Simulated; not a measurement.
# How many bands does the GW gap of PbO (Massicot) need?

How do accuracy and time trade against each other in G0W0 on PbO (Massicot)?

Method: G0W0 on r2SCAN, plane waves, PAW; PAW set soft_1.

**1. The starting structure**

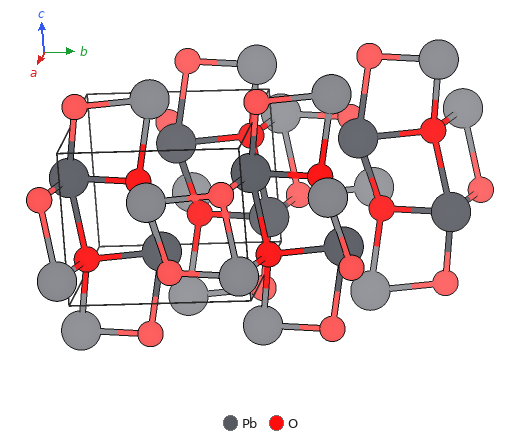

Start, viewed slightly off an axis; lead dark grey, oxygen red. 1×2×1 cells are drawn. Some periodic images of atoms are drawn too.

The cell and positions come from the Crystallography Open Database and are kept as given unless a step says otherwise. Spin-orbit coupling is left out unless a step names it.

**2. 162 empty bands, screening to 60 eV**

Now the one-shot GW correction: screening in the RPA, then the self-energy of the levels asked for. This step takes PAW set soft_1 files.

Input file input.yaml:

```yaml
crystal:
  lattice:
    - [5.8931, 0.0, 0.0]
    - [0.0, 5.4904, 0.0]
    - [0.0, 0.0, 4.7528]
  atoms:
    - { symbol: Pb, position: [0.2297, 0.9884, 0.25] }
    - { symbol: Pb, position: [0.7703, 0.0116, 0.75] }
    - { symbol: Pb, position: [0.2297, 0.5116, 0.75] }
    - { symbol: Pb, position: [0.7703, 0.4884, 0.25] }
    - { symbol: O, position: [0.8653, 0.0917, 0.25] }
    - { symbol: O, position: [0.1347, 0.9083, 0.75] }
    - { symbol: O, position: [0.8653, 0.4083, 0.75] }
    - { symbol: O, position: [0.1347, 0.5917, 0.25] }
kpoints:
  mp_grid: { grid: [4, 4, 4] }
hamiltonian:
  xc: r2scan
  pseudopotentials: { kind: paw, paw: { folder: soft_1 } }
scf:
  occupations: { method: fixed }
gw:
  n_empty_bands: 162
  ecut_chi: 60
  qp_bands: [v2, c2]
  qp_kpoints: band_edges
  screening: { model: contour_deformation }
```

Started as:

```console
$ dft run input.yaml --threads 2 --pin off --max-ram 92160MiB --backend cuda --events-out ev --progress --plain --runs-dir out --devices 1 --max-vram 13GiB
```

Numbers of over 12 decimals in the logs are rounded to 6 here.

What it wrote:

```text
GPUs: using 1 of 1 available (devices: 1).
Engine: dft, x86_64-unknown-linux-gnu
Pseudopotentials: kind: paw
Pseudopotential: Pb, paw, valence charge 14, recommended cutoff 500 eV (meta_gga), soft_1/Pb.paw
Pseudopotential: O, paw, valence charge 6, recommended cutoff 500 eV (meta_gga), soft_1/O.paw
Functional definition: r2SCAN
  parameter k0 = 0.174
  parameter k1 = 0.065
  parameter a1 = 4.9479
  exchange = r2scan_x(k0 = k0, k1 = k1, a1 = a1)
  correlation = r2scan_c
device memory: the entry about to start is reckoned to put 3.1 GiB on a device that reports 58.5 GiB free (of which the cap on the GPU budget leaves the run 13.0 GiB)
GPU FFT provider: cuFFT
GPU libraries: cuBLAS 13.8.2, cuFFT 12.4.0, cuSOLVER 12.3.4
Crystal: 8 atoms, lattice volume = 153.779 Å³
Basis set: ecut = 500 eV, 3869 PW (Γ), exchange–correlation on 180×180×144 points (64 copies of the dense FFT grid, shifted against one another)
Bands: 48, of which v1, the nominal top of the filled ones, is band 40 counted from 1 (39 counted from 0)
Symmetry: 8 space group operations
Space group: Pbcm (ITA 57), of the structure as read, at distance tolerance 5.4e-5 Å
k-points: 27 of 64
Non-local potential: Pb, projectors of the file, l = 0: 2, l = 1: 2, l = 2: 2, l = 3: 1
Non-local potential: O, projectors of the file, l = 0: 2, l = 1: 2, l = 2: 1
PAW form: soft (Blöchl's): semilocal exchange-correlation on the pseudo side does not see the compensation charge
PAW frozen core: Pb, regenerated for the run's functional (the file was generated under x = pbe(κ = 0.804, μ = 0.219515), c = pbe(β = 0.066725))
PAW frozen core: O, regenerated for the run's functional (the file was generated under x = pbe(κ = 0.804, μ = 0.219515), c = pbe(β = 0.066725))
PAW one-centre angular grid: Pb, 590 points (default); XC on 160 Gauss nodes
PAW one-centre angular grid: O, 302 points (default); XC on 160 Gauss nodes
Initial density: superposition of atomic densities (chi_scale 0.1, normalization cell, long waves kept (reshape's long-wave potential 0.22 eV rms))
Initial wavefunctions: pseudopotential atomic-orbital guess
GPU buffer pool allocated for 72900 grid points (all kernels)
GPU transforms: local potential and band sums: pruned to the plane-wave sphere, on 45×45×36
Functional: x = r2scan, c = r2scan; τ floored in thin density (d = 2e-4 eV/Å³)
SCF iter   1: F=—  HF=-49965.755292 eV  |F-HF|=—  |Δ(HF+E_count)|=         —  Δρ=5.00e-2  dr2=4.33e0  dr2_τ=4.10e-1  ethr=3.10e-3  ⟨swp⟩=4.9  Hψ=4702  notcnv=0  defer=148
preconditioner: auto → Resta (q_TF=auto, 2.447 Å⁻¹)  ε∞=3.6  [insulator: Δε(μ)=3.061 eV  Ē_g=16.486 eV  n_scr=34 (ndim 8)  ℏωp=26.8 eV  f_vac=0.000  ε∞_Penn≈3.6]
SCF iter   2: F=—  HF=-49965.322742 eV  |F-HF|=—  |Δ(HF+E_count)|=   4.33e-1  Δρ=2.80e-2  dr2=7.84e-1  dr2_τ=1.16e-1  ethr=3.10e-3  ⟨swp⟩=2.0  Hψ=2693  notcnv=0  defer=130
SCF iter   3: F=—  HF=-49965.415588 eV  |F-HF|=—  |Δ(HF+E_count)|=   9.28e-2  Δρ=1.17e-2  dr2=2.40e-1  dr2_τ=1.64e-2  ethr=9.80e-4  ⟨swp⟩=3.0  Hψ=2248  notcnv=0  defer=151
SCF iter   4: F=—  HF=-49965.432830 eV  |F-HF|=—  |Δ(HF+E_count)|=   1.72e-2  Δρ=3.22e-3  dr2=1.04e-2  dr2_τ=9.02e-4  ethr=3.00e-4  ⟨swp⟩=2.9  Hψ=2545  notcnv=0  defer=156
SCF iter   5: F=—  HF=-49965.438933 eV  |F-HF|=—  |Δ(HF+E_count)|=   6.10e-3  Δρ=5.64e-4  dr2=3.62e-4  dr2_τ=1.91e-5  ethr=1.30e-5  ⟨swp⟩=3.1  Hψ=1831  notcnv=0  defer=156
SCF iter   6: F=—  HF=-49965.439212 eV  |F-HF|=—  |Δ(HF+E_count)|=   2.79e-4  Δρ=9.92e-5  dr2=1.51e-5  dr2_τ=1.68e-6  ethr=4.52e-7  ⟨swp⟩=2.1  Hψ=2028  notcnv=0  defer=156
SCF iter   7: F=—  HF=-49965.439219 eV  |F-HF|=—  |Δ(HF+E_count)|=   6.87e-6  Δρ=3.42e-5  dr2=1.12e-6  dr2_τ=1.03e-7  ethr=1.89e-8  ⟨swp⟩=2.0  Hψ=2160  notcnv=0  defer=150
SCF iter   8: F=-49965.439220 eV  HF=-49965.439220 eV  |F-HF|=2.04e-8  |Δ(HF+E_count)|=   1.26e-6  Δρ=7.08e-6  dr2=9.53e-8  dr2_τ=6.06e-9  ethr=1.25e-10  ⟨swp⟩=13.4  Hψ=7051  notcnv=0
SCF 1 converged in 8 iterations: F = -49965.439220 eV  dr2 = 9.53e-8
  greatest PAW one-centre occupation: 0.982 electrons in one spin orbital (limit 2), on the Pb atom at site 0 (counted from 0), in its partial waves of l = 2
device memory: the entry about to start is reckoned to put 3.0 GiB (of the 3.3 GiB reckoned in all, the device holds 0.3 GiB already) on a device that reports 58.0 GiB free (of which the cap on the GPU budget leaves the run 12.7 GiB)
NSCF: frozen V_eff on 27 k-points, pencils in batches of 32, up to order 192
the band table was solved once the SCF had ended and its energy, with any forces and stress, was formed, with the checks that follow a solve (5091 applications of the Hamiltonian). They found nothing against the state; the energy, forces and stress were not computed again (output.eigenvalues in the input reference)
device memory: the entry about to start is reckoned to put 2.2 GiB on a device that reports 56.4 GiB free (of which the cap on the GPU budget leaves the run 13.0 GiB)
NSCF: frozen V_eff on 27 k-points
G₀W₀ screening: q 1/27
[... further progress lines ...]
SCF converged after 8 iterations
Free energy (F): -49965.439220 eV
Harris-Foulkes:  -49965.439220 eV  (|F-HF|=2.04e-8)
Internal energy: -49965.439220 eV  (E = F + TS)
E sigma→0 (E₀):  -49965.439220 eV
Fermi energy:    8.162667 eV
--- Per-component energies (eV) ---
  E_band       = -218.841414
  E_kinetic    = 1849.615671
  E_local      = -5967.423667  (includes V_loc(G=0)·N_el)
  E_nonlocal   = 1435.750663
  E_hartree    = 2348.445940
  E_xc         = -1058.815289
  E_vxc        = -1014.486759  (∫ρ·V_xc dr)
  E_paw        = -42341.208177  (= ΣΔE_a)
  E_vpaw       = -1288.589943  (= ΣTr[D̂ρ^β])
  E_aug_tail   = 0.000994  (compensation charges beyond the density's cutoff)
  E_vtau       = 69.400988  (kinetic-family band-sum trace: ∫τ·v_τ [+ j·A + Jᵃ·Aᵃ] dr)
  E_ewald      = -6235.538797
  E_core_change = 3.733443  (= ΣΔE_core)
  E_smearing   = -0.000000  (= −TS)
  E_closure    = -0.000000  (closes the sum)
  Σ components = -49965.439220   (vs F -49965.439220, Δ=0.00e0)
--- Band table (eV; the first three rows and the last of 27) ---
  k-point 0: bands = [... 36 lower, 6.8531, 6.8899, 7.7820, 8.1627, 11.9475, 12.5355, 13.1832, 14.0109, ... 4 higher]
  k-point 1: bands = [... 36 lower, 6.8995, 7.3706, 7.5480, 8.1473, 12.1105, 12.9518, 13.0039, 13.7033, ... 4 higher]
  k-point 2: bands = [... 36 lower, 7.3004, 7.3004, 7.8921, 7.8921, 12.7651, 12.7651, 13.5771, 13.5771, ... 4 higher]
  k-point 26: bands = [... 36 lower, 7.6182, 7.6182, 7.6182, 7.6182, 11.0732, 11.0732, 11.0732, 11.0732, ... 4 higher]
--- G₀W₀: contour deformation, 6 samples at zero and on the imaginary axis and 1 off it, 64 q-points, 162 empty bands' worth ---
  eigenvalues of the whole cell's RPA ε∞ on this k-mesh (on a slab, of 1 + 4πα/V) = 5.3431, 5.5490, 5.8426; static W/v taken at q = 0 is 0.178373
  bands read: the sum over 202 bands ends inside a degenerate multiplet in 3 slots, whose members it reads at an even weight; the widest, k=8: bands 201 to 204 (counted from 1) at 2/4 each
  gw.qp_kpoints: band_edges: 24 of 27 stored k-points solved, in 1 pass; an edge of the gap read off the rows below is read off those points alone
    valence top: of the k-points left out ik 24 came nearest to being solved in a further pass, in band 39 (counted from 1, as in the quasiparticle table): it holds the edge there only if its correction is more favourable than any solved in that band by at least 0.395 eV; those differ by 0.244 eV
    conduction bottom: of the k-points left out ik 17 came nearest to being solved in a further pass, in band 42 (counted from 1, as in the quasiparticle table): it holds the edge there only if its correction is more favourable than any solved in that band by at least 0.559 eV; those differ by 0.349 eV
    ik  band        ε_KS         Σx   Σc(E_QP)       V_xc       Z   E_QP_lin       E_QP  E_QP is
     0    39      7.7820   -22.7222     3.7250   -19.1086  0.7485     7.8932     7.8935  root
     0    40      8.1627   -22.8814     3.3350   -19.7383  0.7570     8.3541     8.3547  root
     0    41     11.9475    -9.8646    -3.0261   -13.5047  0.7983    12.5664    12.5614  root
     0    42     12.5355   -11.7350    -2.9885   -15.5252  0.7933    13.3461    13.3372  root
     1    39      7.5480   -25.7058     4.7466   -21.2622  0.7298     7.8493     7.8510  root
     1    40      8.1473   -22.7318     3.2884   -19.6070  0.7590     8.3106     8.3110  root
     1    41     12.1105    -9.3368    -3.1436   -13.0615  0.7999    12.6962    12.6916  root
     1    42     12.9518   -11.3657    -3.2022   -15.3823  0.7895    13.7769    13.7662  root
     2    39      7.8921   -22.7277     3.4351   -19.4338  0.7571     8.0330     8.0333  root
     2    40      7.8921   -22.7277     3.4351   -19.4338  0.7571     8.0330     8.0333  root
     2    41     12.7651    -8.5149    -3.3708   -12.4298  0.7985    13.3138    13.3091  root
     2    42     12.7651    -8.5149    -3.3708   -12.4298  0.7985    13.3138    13.3091  root
     3    39      7.9575   -23.1200     3.7061   -19.5756  0.7505     8.1188     8.1192  root
     3    40      8.0979   -22.6834     3.2514   -19.6042  0.7591     8.2697     8.2701  root
     3    41     12.2941   -10.0401    -3.1507   -13.8698  0.7970    12.9797    12.9730  root
     3    42     12.7928   -11.3343    -3.1711   -15.2977  0.7948    13.5943    13.5850  root
     4    39      7.5925   -22.7056     3.7309   -19.0693  0.7491     7.6871     7.6873  root
     4    40      8.0355   -22.3523     3.1973   -19.2818  0.7611     8.1621     8.1624  root
     4    41     12.1798   -10.0447    -3.1137   -13.8200  0.7990    12.8474    12.8414  root
     4    42     12.5610    -9.7010    -3.2456   -13.5776  0.8040    13.1975    13.1920  root
     5    39      7.6942   -22.7986     3.5971   -19.3296  0.7532     7.8220     7.8223  root
     5    40      7.6942   -22.7986     3.5971   -19.3296  0.7532     7.8220     7.8223  root
     5    41     12.2168   -10.1588    -3.0573   -13.8732  0.7993    12.8798    12.8740  root
     5    42     12.2168   -10.1588    -3.0573   -13.8732  0.7993    12.8798    12.8740  root
[...]
25    39      7.7390   -22.6061     3.3319   -19.4353  0.7581     7.8997     7.9001  root
    25    40      7.7390   -22.6061     3.3319   -19.4353  0.7581     7.8997     7.9001  root
    25    41     10.9674    -9.0875    -2.8844   -12.4371  0.8151    11.4349    11.4327  root
    25    42     10.9674    -9.0875    -2.8844   -12.4371  0.8151    11.4349    11.4327  root
    26    39      7.6182   -21.5523     3.3048   -18.3067  0.7578     7.6773     7.6774  root
    26    40      7.6182   -21.5523     3.3048   -18.3067  0.7578     7.6773     7.6774  root
    26    41     11.0732   -10.8838    -2.6947   -14.1894  0.8075    11.6880    11.6842  root
    26    42     11.0732   -10.8838    -2.6947   -14.1894  0.8075    11.6880    11.6842  root
```

It took 54 s on 1 × NVIDIA H100 80GB HBM3 (shared by 6 runs) with 2 threads of AMD EPYC 7R13 (Zen 3), shared host; peak memory 1.8 GiB.

In the SCF lines HF is the Harris–Foulkes energy and dr2 the Hartree energy of the density residual, in eV; the loop may stop once dr2 is under the threshold and the program's other checks hold. Hψ counts applications of the Hamiltonian.

Numbers from this step:

- bands summed: 202
- RPA ε∞ on this mesh (eigenvalues): 5.343, 5.549, 5.843
- plane waves in the screening matrix: 159
- q-points in the mesh: 64
- G0W0 gap on the mesh: 3.078 eV
- k of the valence top: 0, 0, 0
- k of the conduction bottom: -0.5, -0.5, 0.25
- starting gap on the mesh: 2.805 eV
- Z at the valence top: 0.7570
- Z at the conduction bottom: 0.8151
- least direct G0W0 gap on the computed points: 3.515 eV

The gap on the mesh goes from 2.80 eV to 3.08 eV, a correction of +0.27 eV. Between the two edge states, bare exchange in place of the xc potential would open the gap by 6.49 eV, and correlation takes back 6.22 eV.

**3. 459 empty bands, screening to 120 eV**

Another rung: the empty bands reach about as high as the screening cutoff, so the two stay in balance.

input.yaml: that of step 2 with these lines changed.

```diff
@@ -22,4 +22,4 @@
 gw:
-  n_empty_bands: 162
-  ecut_chi: 60
+  n_empty_bands: 459
+  ecut_chi: 120
   qp_bands: [v2, c2]
```

What it wrote:

```text
GPUs: using 1 of 1 available (devices: 1).
[...]
GPU FFT provider: cuFFT
GPU libraries: cuBLAS 13.8.2, cuFFT 12.4.0, cuSOLVER 12.3.4
Crystal: 8 atoms, lattice volume = 153.779 Å³
Basis set: ecut = 500 eV, 3869 PW (Γ), exchange–correlation on 180×180×144 points (64 copies of the dense FFT grid, shifted against one another)
Bands: 48, of which v1, the nominal top of the filled ones, is band 40 counted from 1 (39 counted from 0)
Symmetry: 8 space group operations
[...]
k-points: 27 of 64
[...]
GPU buffer pool allocated for 72900 grid points (all kernels)
[...]
SCF iter   1: F=—  HF=-49965.755292 eV  |F-HF|=—  |Δ(HF+E_count)|=         —  Δρ=5.00e-2  dr2=4.33e0  dr2_τ=4.10e-1  ethr=3.10e-3  ⟨swp⟩=4.9  Hψ=4702  notcnv=0  defer=148
[...]
SCF iter   8: F=-49965.439220 eV  HF=-49965.439220 eV  |F-HF|=2.04e-8  |Δ(HF+E_count)|=   1.26e-6  Δρ=7.08e-6  dr2=9.53e-8  dr2_τ=6.06e-9  ethr=1.25e-10  ⟨swp⟩=13.4  Hψ=7051  notcnv=0
SCF 1 converged in 8 iterations: F = -49965.439220 eV  dr2 = 9.53e-8
[...]
NSCF: frozen V_eff on 27 k-points, pencils in batches of 32, up to order 192
[...]
NSCF: frozen V_eff on 27 k-points
G₀W₀ screening: q 1/27
[... further progress lines ...]
SCF converged after 8 iterations
Free energy (F): -49965.439220 eV
[...]
Internal energy: -49965.439220 eV  (E = F + TS)
E sigma→0 (E₀):  -49965.439220 eV
Fermi energy:    8.162667 eV
[...]
--- Band table (eV; the first three rows and the last of 27) ---
  k-point 0: bands = [... 36 lower, 6.8531, 6.8899, 7.7820, 8.1627, 11.9475, 12.5355, 13.1832, 14.0109, ... 4 higher]
  k-point 1: bands = [... 36 lower, 6.8995, 7.3706, 7.5480, 8.1473, 12.1105, 12.9518, 13.0039, 13.7033, ... 4 higher]
  k-point 2: bands = [... 36 lower, 7.3004, 7.3004, 7.8921, 7.8921, 12.7651, 12.7651, 13.5771, 13.5771, ... 4 higher]
  k-point 26: bands = [... 36 lower, 7.6182, 7.6182, 7.6182, 7.6182, 11.0732, 11.0732, 11.0732, 11.0732, ... 4 higher]
[...]
0    39      7.7820   -22.7222     3.4447   -19.1086  0.7429     7.6126     7.6131  root
     0    40      8.1627   -22.8814     3.0275   -19.7383  0.7512     8.0470     8.0472  root
     0    41     11.9475    -9.8646    -3.2645   -13.5047  0.7956    12.3248    12.3231  root
     0    42     12.5355   -11.7350    -3.2534   -15.5252  0.7891    13.0761    13.0724  root
     1    39      7.5480   -25.7058     4.4642   -21.2622  0.7234     7.5686     7.5686  root
     1    40      8.1473   -22.7318     2.9800   -19.6070  0.7535     8.0022     8.0025  root
     1    41     12.1105    -9.3368    -3.3774   -13.0615  0.7975    12.4593    12.4578  root
     1    42     12.9518   -11.3657    -3.4683   -15.3823  0.7855    13.5046    13.5001  root
[...]
26    39      7.6182   -21.5523     3.0219   -18.3067  0.7531     7.3936     7.3944  root
    26    40      7.6182   -21.5523     3.0219   -18.3067  0.7531     7.3936     7.3944  root
    26    41     11.0732   -10.8838    -2.9311   -14.1894  0.8042    11.4491    11.4478  root
    26    42     11.0732   -10.8838    -2.9311   -14.1894  0.8042    11.4491    11.4478  root
```

Wall time 97 s (1 × NVIDIA H100 80GB HBM3 (shared by 6 runs) with 2 threads); peak memory 3 GiB.

This step gave:

```
bands summed                                 : 499
RPA ε∞ on this mesh (eigenvalues)            : 5.303, 5.501, 5.765
plane waves in the screening matrix          : 463
q-points in the mesh                         : 64
G0W0 gap on the mesh                         : 3.178 eV
k of the valence top                         : 0, 0, 0
k of the conduction bottom                   : -0.5, -0.5, 0.25
starting gap on the mesh                     : 2.805 eV
Z at the valence top                         : 0.7512
Z at the conduction bottom                   : 0.8127
least direct G0W0 gap on the computed points : 3.562 eV
```

Against the run with 4×4×4 mesh, 162 empty bands, screening to 60 eV, PAW set soft_1 files, the gap moves by +0.10 eV.

**4. 987 empty bands, screening to 200 eV**

input.yaml: that of step 3 with these lines changed.

```diff
@@ -22,4 +22,4 @@
 gw:
-  n_empty_bands: 459
-  ecut_chi: 120
+  n_empty_bands: 987
+  ecut_chi: 200.0
   qp_bands: [v2, c2]
```

What it wrote:

```text
GPUs: using 1 of 1 available (devices: 1).
[...]
GPU FFT provider: cuFFT
GPU libraries: cuBLAS 13.8.2, cuFFT 12.4.0, cuSOLVER 12.3.4
Crystal: 8 atoms, lattice volume = 153.779 Å³
Basis set: ecut = 500 eV, 3869 PW (Γ), exchange–correlation on 180×180×144 points (64 copies of the dense FFT grid, shifted against one another)
Bands: 48, of which v1, the nominal top of the filled ones, is band 40 counted from 1 (39 counted from 0)
[...]
1    42     12.9518   -11.3657    -3.6291   -15.3823  0.7839    13.3414    13.3393  root
[...]
26    39      7.6182   -21.5523     2.8080   -18.3067  0.7505     7.1773     7.1805  root
    26    40      7.6182   -21.5523     2.8080   -18.3067  0.7505     7.1773     7.1805  root
    26    41     11.0732   -10.8838    -3.0744   -14.1894  0.8029    11.3050    11.3045  root
    26    42     11.0732   -10.8838    -3.0744   -14.1894  0.8029    11.3050    11.3045  root
[key lines of the parts left out:]
SCF converged after 8 iterations
Free energy (F): -49965.439220 eV
Fermi energy:    8.162667 eV
```

It took 4.2 min on 1 × NVIDIA H100 80GB HBM3 (shared by 6 runs) with 2 threads; peak memory 6.5 GiB; 7.2 min of CPU time.

Numbers from this step:

```
bands summed                                 : 1027
RPA ε∞ on this mesh (eigenvalues)            : 5.274, 5.465, 5.728
plane waves in the screening matrix          : 983
G0W0 gap on the mesh                         : 3.326 eV
k of the valence top                         : 0, 0, 0
k of the conduction bottom                   : -0.5, -0.5, 0.25
starting gap on the mesh                     : 2.805 eV
least direct G0W0 gap on the computed points : 3.655 eV
```

Against the run with 4×4×4 mesh, 459 empty bands, screening to 120 eV, PAW set soft_1 files, the gap moves by +0.15 eV.

(Part 1 of 2 ends here.)

[Paths, hosts, dates, memory and timing lines, banners, echoed tables and standing remarks are left out of the program output.]

[Logs are printed without paths, hosts, clocks, repeated set-up lines and the standing remarks that a program may print on its own settings, such as how far it seeks lower states.]

[Runs of the session that timed out or met a known fault of the program may be left out.]

[Cells called generated may have been cut or substituted from an entry of the Crystallography Open Database or the Materials Project.]

[Hosts, paths, dates, database ids (printed as entryN), source tags and the programs' standing remarks are cut or masked in the printed files.]
